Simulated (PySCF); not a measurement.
**C6H6F2O: runs on many settings**

Which settings matter for C6H6F2O (`FC(F)OC1C=CC=C1`)?

Computed with PySCF 2.14.0, with density-fitted response routines of our own, on a single molecule in the gas phase. Atoms count from 0, in the outputs and in this text.

## Step 1: The starting structure

15 atoms, charge 0, multiplicity 1; geometry from: GFN2-xTB.

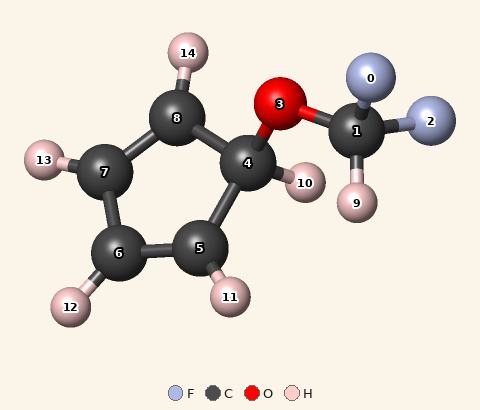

The starting geometry (fluorine light blue, carbon dark grey, oxygen red, hydrogen pink), atoms numbered.

## Step 2: Shielding tensors: PBE0/pcSseg-1

The job: settings as JSON, then the geometry in Å.

```
{"job": {"kind": "nmr", "xc": "PBE0", "basis": "pcSseg-1"}, "charge": 0, "multiplicity": 1}
F      3.259840     0.750288     1.009098
C      2.276719    -0.114907     0.738344
F      2.853654    -1.134119     0.033306
O      1.338828     0.516405     0.011800
C      0.125238    -0.210390    -0.171137
C     -0.819547    -0.256717     1.004484
C     -2.027136     0.151766     0.605733
C     -1.969434     0.561778    -0.789428
C     -0.726765     0.400890    -1.250036
H      1.924549    -0.556915     1.690941
H      0.366662    -1.245371    -0.470126
H     -0.536863    -0.611753     1.977369
H     -2.919956     0.191581     1.202911
H     -2.813991     0.940512    -1.334942
H     -0.336212     0.624942    -2.222675
```

Level: GIAO PBE0/pcSseg-1 NMR shielding, non-relativistic, gas phase.

Started as:

```sh
> OMP_NUM_THREADS=1 python probes_run.py task.json out
```

The driver reads the jobs from task.json and runs them one after another.

What it wrote:

```text
coarse grid: 13496 points
cycle   1  E = -506.3017664416  dE =  1.645e+00  |g| = 8.787e-01  |ddm| = 3.542e+00
cycle   2  E = -506.1960748829  dE =  1.057e-01  |g| = 1.222e+00  |ddm| = 1.201e+00
cycle   3  E = -506.4370246230  dE = -2.409e-01  |g| = 6.924e-02  |ddm| = 6.966e-01
cycle   4  E = -506.4375548040  dE = -5.302e-04  |g| = 4.712e-02  |ddm| = 8.608e-02
cycle   5  E = -506.4380569936  dE = -5.022e-04  |g| = 1.261e-02  |ddm| = 4.421e-02
cycle   6  E = -506.4380924381  dE = -3.544e-05  |g| = 3.831e-03  |ddm| = 1.321e-02
cycle   7  E = -506.4380959756  dE = -3.537e-06  |g| = 7.721e-04  |ddm| = 3.790e-03
final grid: 133896 points
cycle   8  E = -506.5153657659  dE = -3.982e-05  |g| = 1.147e-02  |ddm| = 3.382e-02
cycle   9  E = -506.5153425618  dE =  2.320e-05  |g| = 1.628e-02  |ddm| = 1.831e-02
cycle  10  E = -506.5153910727  dE = -4.851e-05  |g| = 1.406e-03  |ddm| = 1.101e-02
cycle  11  E = -506.5153914978  dE = -4.252e-07  |g| = 3.661e-04  |ddm| = 1.429e-03
cycle  12  E = -506.5153915200  dE = -2.215e-08  |g| = 1.616e-04  |ddm| = 3.758e-04
cycle  13  E = -506.5153915257  dE = -5.701e-09  |g| = 4.257e-05  |ddm| = 1.500e-04
cycle  14  E = -506.5153915261  dE = -3.714e-10  |g| = 1.483e-05  |ddm| = 4.089e-05
converged SCF energy = -506.5153915261

GIAO shielding tensors (ppm)
atom      isotropic    diamagn.    paramagn.     s11        s22        s33       span
  0 F      273.374     467.556    -194.182    185.488    292.116    342.518    157.030
  1 C       62.136     238.473    -176.337     43.299     67.909     75.201     31.901
  2 F      272.648     472.218    -199.570    202.839    244.615    370.489    167.650
  3 O      225.029     398.026    -172.997    160.200    229.086    285.802    125.602
  4 C      101.225     245.216    -143.991     71.331    105.308    127.038     55.707
  5 C       47.907     255.265    -207.359    -60.368     40.396    163.693    224.061
  6 C       44.484     253.515    -209.031    -63.991     51.032    146.411    210.402
  7 C       47.596     253.727    -206.131    -60.953     54.046    149.696    210.649
  8 C       41.446     251.669    -210.224    -64.596     40.564    148.368    212.964
  9 H       25.083      28.062      -2.979     21.709     24.629     28.911      7.203
 10 H       26.612      30.332      -3.720     22.748     26.845     30.243      7.496
 11 H       24.967      31.820      -6.853     21.553     25.691     27.657      6.105
 12 H       24.990      30.812      -5.822     23.244     24.028     27.697      4.453
 13 H       25.127      30.676      -5.549     23.394     24.183     27.804      4.410
 14 H       24.977      31.004      -6.027     22.254     25.737     26.940      4.687
```

It took 24 s on 1 thread of Arm Neoverse V1, shared host; peak memory 0.81 GiB.

The references, computed at this level on geometries of the same kind, shield at (ppm): ¹H TMS 31.72, ¹³C TMS 186.9, ¹⁹F CFCl3 170.9, ¹⁷O H2O 336.1. Their shielding less the atom's gives the shift. The references are single molecules in the gas phase, so shifts against H2O, NH3, PH3, H3PO4 or CFCl3 are not on the usual liquid scales and can be off by tens of ppm. Atoms listed in one row are averaged.

| atoms | environment | σ (ppm) | δ (ppm) | δ scaled to CDCl3 |
| --- | --- | --- | --- | --- |
| C5, C8 | alkene CH | 44.7 | 142.2 | 136.9 |
| C6, C7 | alkene CH | 46.0 | 140.9 | 135.6 |
| C1 | sp3 CH bonded to 2 F and O | 62.1 | 124.8 | 119.9 |
| C4 | allylic sp3 CH bonded to O | 101.2 | 85.7 | 81.7 |
| H11, H14 | hydrogen on an alkene CH | 24.97 | 6.74 | 6.46 |
| H12, H13 | hydrogen on an alkene CH | 25.06 | 6.66 | 6.38 |
| H9 | hydrogen on an sp3 CH bonded to 2 F and O | 25.08 | 6.63 | 6.36 |
| H10 | hydrogen on an allylic sp3 CH bonded to O | 26.61 | 5.11 | 4.92 |
| F0, F2 | fluorine of a CF2 group | 273.0 | -102.1 | – |
| O3 | ether oxygen | 225.0 | 111.1 | – |

The scaled column applies a straight-line fit of computed shieldings to shifts measured in CDCl3; 19F shifts take a fit of their own (root-mean-square error 0.16 ppm for H, 1.9 ppm for C).

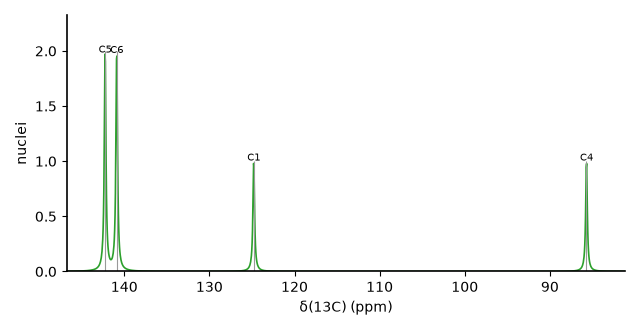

¹³C lines at the computed shifts, without couplings. Lines are broadened to a width of 0.23 ppm (Lorentzian).

Charges from the same density, by scheme (e):

```csv
atoms,Mulliken,IAO,Hirshfeld,ESP fit
"F0, F2",-0.29,-0.30,-0.11,-0.22
C1,0.69,0.61,0.20,0.47
O3,-0.45,-0.36,-0.14,-0.36
C4,0.04,0.06,0.05,0.55
"C5, C8",-0.10,-0.17,-0.06,-0.41
"C6, C7",-0.07,-0.15,-0.04,-0.08
```

ESP fit charges:

F0 -0.20; C1 0.47; F2 -0.24; O3 -0.36; C4 0.55; C5 -0.44; C6 -0.06; C7 -0.09; C8 -0.38; H9 0.06; H10 0.02; H11 0.19; H12 0.15; H13 0.15; H14 0.19

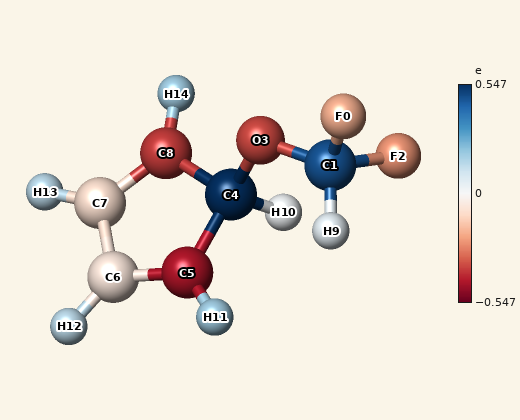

ESP fit charges, as colours on the atoms.

Mayer bond orders: F0–C1 1.02, C1–F2 0.94, C1–O3 1.06, O3–C4 0.85, C4–C5 1.00, C5–C6 1.80, C6–C7 1.08, C7–C8 1.79, C8–C4 1.04.

Ring of atoms C4, C5, C6, C7, C8: NICS(0) -0.4, NICS(1) -3.6, NICS(1)zz -3.9 ppm (means of both faces).

## Step 3: Ultraviolet spectrum: PBE0/def2-SVPD

Same as in step 2 but for these lines:

```diff
@@ -1,2 +1,2 @@
-{"job": {"kind": "nmr", "xc": "PBE0", "basis": "pcSseg-1"}, "charge": 0, "multiplicity": 1}
+{"job": {"kind": "uv", "xc": "PBE0", "basis": "def2-SVPD", "nstates": 6, "ntriplets": 2}, "charge": 0, "multiplicity": 1}
 F      3.259840     0.750288     1.009098
```

Level: TDDFT PBE0/def2-SVPD, vertical, gas phase, core orbitals frozen in the response.

What it wrote:

```text
coarse grid: 13496 points
cycle   1  E = -506.0145515873  dE =  1.569e+00  |g| = 8.269e-01  |ddm| = 7.004e+00
cycle   2  E = -505.9118958906  dE =  1.027e-01  |g| = 1.152e+00  |ddm| = 2.550e+00
cycle   3  E = -506.1420077240  dE = -2.301e-01  |g| = 6.913e-02  |ddm| = 1.407e+00
cycle   4  E = -506.1425549436  dE = -5.472e-04  |g| = 4.565e-02  |ddm| = 2.040e-01
cycle   5  E = -506.1430428761  dE = -4.879e-04  |g| = 1.196e-02  |ddm| = 1.007e-01
cycle   6  E = -506.1430749989  dE = -3.212e-05  |g| = 3.594e-03  |ddm| = 3.154e-02
cycle   7  E = -506.1430781955  dE = -3.197e-06  |g| = 7.175e-04  |ddm| = 1.029e-02
final grid: 133896 points
cycle   8  E = -506.2200559487  dE = -3.787e-05  |g| = 1.088e-02  |ddm| = 1.573e-01
cycle   9  E = -506.2200334720  dE =  2.248e-05  |g| = 1.549e-02  |ddm| = 4.132e-02
cycle  10  E = -506.2200801290  dE = -4.666e-05  |g| = 1.324e-03  |ddm| = 2.285e-02
cycle  11  E = -506.2200805208  dE = -3.918e-07  |g| = 3.539e-04  |ddm| = 2.825e-03
cycle  12  E = -506.2200805441  dE = -2.321e-08  |g| = 1.422e-04  |ddm| = 9.512e-04
cycle  13  E = -506.2200805485  dE = -4.453e-09  |g| = 4.088e-05  |ddm| = 3.675e-04
cycle  14  E = -506.2200805489  dE = -3.590e-10  |g| = 1.530e-05  |ddm| = 1.144e-04
converged SCF energy = -506.2200805489

Static polarisability (au): isotropic 72.705, principal 54.475 72.011 91.630

Singlet excitations
state   eV       nm        f      main configurations
  1   4.6210    268.3   0.04958   H->L 0.98
  2   6.1278    202.3   0.00937   H-1->L 0.94
  3   6.5815    188.4   0.00404   H->L+1 0.92
  4   6.6862    185.4   0.01355   H-2->L 0.66, H->L+3 0.30
  5   7.0756    175.2   0.01371   H->L+2 0.90
  6   7.2579    170.8   0.02243   H-3->L 0.60, H->L+3 0.22, H-4->L 0.09

Triplet excitations (Tamm-Dancoff, eV): 2.7425 4.9133
```

Run time: 43 s. Hardware: 1 thread of Arm Neoverse V1, shared host; peak memory 0.88 GiB.

The orbitals next to the gap, with their largest atomic shares:

```csv
orbital,eV,atoms
HOMO−3,-10.36,"O3 25 %, F2 13 %, C8 11 %"
HOMO−2,-9.55,"C7 19 %, O3 18 %, C6 16 %"
HOMO−1,-9.02,"O3 43 %, C4 14 %, C5 11 %"
HOMO,-6.97,"C5 26 %, C8 26 %, C7 17 %"
LUMO,-1.50,"C5 20 %, C8 19 %, C6 18 %"
LUMO+1,0.76,"H11 15 %, C5 15 %, H9 13 %"
LUMO+2,1.19,"C7 18 %, H13 12 %, H9 11 %"
```

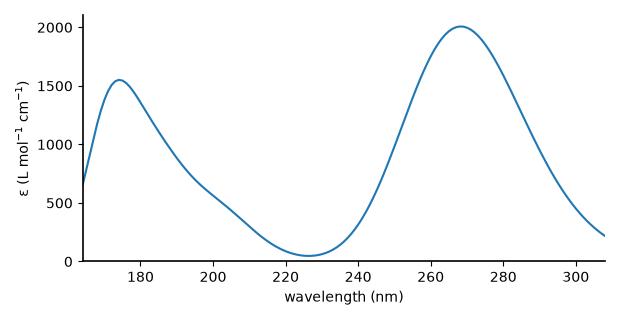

Absorption spectrum: each of the 6 states is a Gaussian band of 0.4 eV half-width at 1/e. Beyond the last state computed it falls off for lack of states.

Further results of this job:

```csv
property,computed
dipole moment (D),3.23
polarisability (Å³),10.77
HOMO–LUMO gap (eV),5.46
−ε(HOMO) (eV),6.97
```

## Step 4: Ultraviolet spectrum: B97-D/def2-SVPD

Same as in step 3 but for these lines:

```diff
@@ -1,2 +1,2 @@
-{"job": {"kind": "uv", "xc": "PBE0", "basis": "def2-SVPD", "nstates": 6, "ntriplets": 2}, "charge": 0, "multiplicity": 1}
+{"job": {"kind": "uv", "xc": "B97-D", "basis": "def2-SVPD", "nstates": 3, "ntriplets": 2, "tda": false}, "charge": 0, "multiplicity": 1}
 F      3.259840     0.750288     1.009098
```

Method: TDDFT B97-D/def2-SVPD, vertical, gas phase, core orbitals frozen in the response.

What it wrote:

```text
coarse grid: 13496 points
cycle   1  E = -506.1880241326  dE =  1.316e+00  |g| = 9.630e-01  |ddm| = 7.808e+00
cycle   2  E = -505.8103326409  dE =  3.777e-01  |g| = 1.748e+00  |ddm| = 3.620e+00
cycle   3  E = -506.3586637949  dE = -5.483e-01  |g| = 1.321e-01  |ddm| = 2.269e+00
cycle   4  E = -506.3602445782  dE = -1.581e-03  |g| = 1.035e-01  |ddm| = 4.409e-01
cycle   5  E = -506.3628075443  dE = -2.563e-03  |g| = 3.444e-02  |ddm| = 2.274e-01
cycle   6  E = -506.3631135026  dE = -3.060e-04  |g| = 9.005e-03  |ddm| = 7.747e-02
cycle   7  E = -506.3631322955  dE = -1.879e-05  |g| = 3.306e-03  |ddm| = 2.158e-02
cycle   8  E = -506.3631343353  dE = -2.040e-06  |g| = 6.765e-04  |ddm| = 4.360e-03
final grid: 133896 points
cycle   9  E = -506.4326050524  dE = -3.255e-05  |g| = 2.510e-02  |ddm| = 3.135e-01
cycle  10  E = -506.4323464283  dE =  2.586e-04  |g| = 4.667e-02  |ddm| = 6.026e-02
cycle  11  E = -506.4327062106  dE = -3.598e-04  |g| = 3.092e-03  |ddm| = 3.954e-02
cycle  12  E = -506.4327082443  dE = -2.034e-06  |g| = 7.957e-04  |ddm| = 7.007e-03
cycle  13  E = -506.4327083495  dE = -1.052e-07  |g| = 3.778e-04  |ddm| = 2.011e-03
cycle  14  E = -506.4327083858  dE = -3.629e-08  |g| = 9.447e-05  |ddm| = 9.647e-04
cycle  15  E = -506.4327083879  dE = -2.109e-09  |g| = 3.133e-05  |ddm| = 2.790e-04
cycle  16  E = -506.4327083881  dE = -2.182e-10  |g| = 5.236e-06  |ddm| = 7.217e-05
converged SCF energy = -506.4327083881

Static polarisability (au): isotropic 75.281, principal 56.266 74.657 94.919

Singlet excitations
state   eV       nm        f      main configurations
  1   4.3547    284.7   0.04105   H->L 0.94
  2   5.2872    234.5   0.01069   H-1->L 0.95
  3   6.0267    205.7   0.00406   H->L+1 0.50, H-2->L 0.36, H->L+2 0.12

Triplet excitations (Tamm-Dancoff, eV): 2.7620 4.8960
```

It took 50 s on 1 thread of Arm Neoverse V1, shared host; peak memory 0.74 GiB.

This run: HOMO -5.83 eV, LUMO -2.34 eV; lowest singlet 4.35 eV.

## Step 5: NMR shieldings: OPBE/6-31++G**

Same as in step 4 but for these lines:

```diff
@@ -1,2 +1,2 @@
-{"job": {"kind": "uv", "xc": "B97-D", "basis": "def2-SVPD", "nstates": 3, "ntriplets": 2, "tda": false}, "charge": 0, "multiplicity": 1}
+{"job": {"kind": "nmr", "xc": "OPBE", "basis": "6-31++G**", "pop": false}, "charge": 0, "multiplicity": 1}
 F      3.259840     0.750288     1.009098
```

With the program's defaults for keys left out, this is: GIAO OPBE/6-31++G** NMR shielding, non-relativistic, gas phase.

What it wrote:

```text
coarse grid: 13496 points
cycle   1  E = -506.8126022522  dE =  1.398e+00  |g| = 8.612e-01  |ddm| = 1.340e+01
cycle   2  E = -506.5277852610  dE =  2.848e-01  |g| = 1.516e+00  |ddm| = 9.619e+00
cycle   3  E = -506.9568362001  dE = -4.291e-01  |g| = 1.216e-01  |ddm| = 8.063e+00
cycle   4  E = -506.9584600740  dE = -1.624e-03  |g| = 8.929e-02  |ddm| = 6.144e-01
cycle   5  E = -506.9603835332  dE = -1.923e-03  |g| = 3.081e-02  |ddm| = 2.668e-01
cycle   6  E = -506.9606328086  dE = -2.493e-04  |g| = 7.190e-03  |ddm| = 1.115e-01
cycle   7  E = -506.9606444115  dE = -1.160e-05  |g| = 2.831e-03  |ddm| = 2.626e-02
cycle   8  E = -506.9606459306  dE = -1.519e-06  |g| = 6.529e-04  |ddm| = 8.860e-03
final grid: 133896 points
cycle   9  E = -506.8891847310  dE = -5.613e-05  |g| = 2.773e-02  |ddm| = 7.042e-01
cycle  10  E = -506.8887580537  dE =  4.267e-04  |g| = 5.484e-02  |ddm| = 1.747e-01
cycle  11  E = -506.8893272290  dE = -5.692e-04  |g| = 5.003e-03  |ddm| = 1.327e-01
cycle  12  E = -506.8893332495  dE = -6.021e-06  |g| = 1.581e-03  |ddm| = 2.130e-02
cycle  13  E = -506.8893338454  dE = -5.959e-07  |g| = 5.188e-04  |ddm| = 4.569e-03
cycle  14  E = -506.8893339158  dE = -7.046e-08  |g| = 1.149e-04  |ddm| = 1.728e-03
cycle  15  E = -506.8893339183  dE = -2.428e-09  |g| = 3.377e-05  |ddm| = 2.654e-04
cycle  16  E = -506.8893339185  dE = -1.819e-10  |g| = 1.097e-05  |ddm| = 1.068e-04
converged SCF energy = -506.8893339185

GIAO shielding tensors (ppm)
atom      isotropic    diamagn.    paramagn.     s11        s22        s33       span
  0 F      276.143     467.519    -191.376    193.027    292.276    343.124    150.097
  1 C       77.858     240.022    -162.164     55.621     86.230     91.723     36.102
  2 F      273.319     462.841    -189.523    207.646    246.235    366.075    158.430
  3 O      228.933     393.869    -164.936    171.451    230.323    285.025    113.574
  4 C      115.626     262.881    -147.255     86.062    118.856    141.959     55.898
  5 C       72.839     269.035    -196.196    -16.075     60.876    173.716    189.790
  6 C       71.092     270.184    -199.092    -16.052     72.212    157.115    173.167
  7 C       73.467     270.395    -196.928    -13.573     73.997    159.977    173.550
  8 C       68.236     270.583    -202.346    -17.582     61.714    160.577    178.159
  9 H       24.776      27.568      -2.792     21.661     24.330     28.336      6.674
 10 H       26.433      33.907      -7.474     22.822     26.370     30.105      7.283
 11 H       24.912      31.070      -6.158     21.480     25.686     27.568      6.088
 12 H       25.001      28.342      -3.341     23.418     24.086     27.501      4.083
 13 H       25.127      28.871      -3.744     23.565     24.271     27.544      3.979
 14 H       25.008      29.435      -4.427     22.244     25.829     26.950      4.706
```

Run time: 47 s. Hardware: 1 thread of Arm Neoverse V1, shared host; peak memory 0.71 GiB.

This run: δ C5 127.8, C6 126.1, C1 120.5, C4 82.8, H9 7.06, H11 6.88 ppm (means over like atoms).

(Part 1 of 2 ends here.)
